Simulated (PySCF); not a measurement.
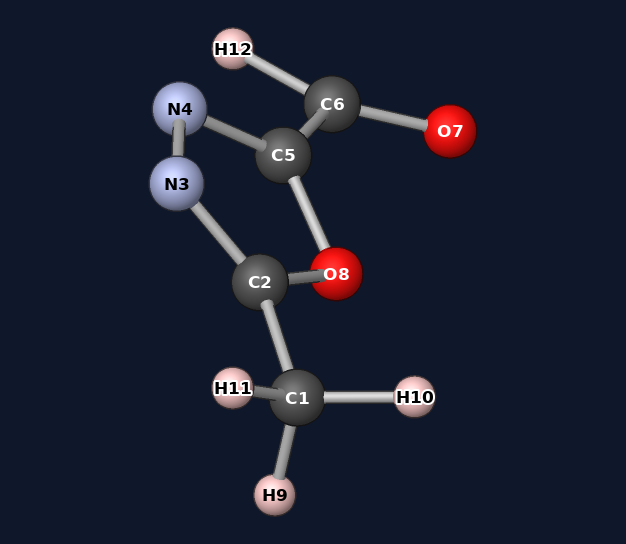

The questions are on isotropic NMR shieldings of the O atoms. Geometry: a distorted geometry made from a computed GFN2-xTB structure, not a minimum. Properties computed with GIAO PBE0/pcSseg-1 NMR shielding, non-relativistic, gas phase (PySCF 2.14.0).

List the isotropic NMR shieldings of the O atoms.

```json
{"atom": "O7", "σ (ppm)": "−419.2"}
{"atom": "O8", "σ (ppm)": "−19.8"}
```

The PBE0/pcSseg-1 NMR shielding run behind this (12 atoms in its input) took 20 s of wall time on one thread (processor not recorded).
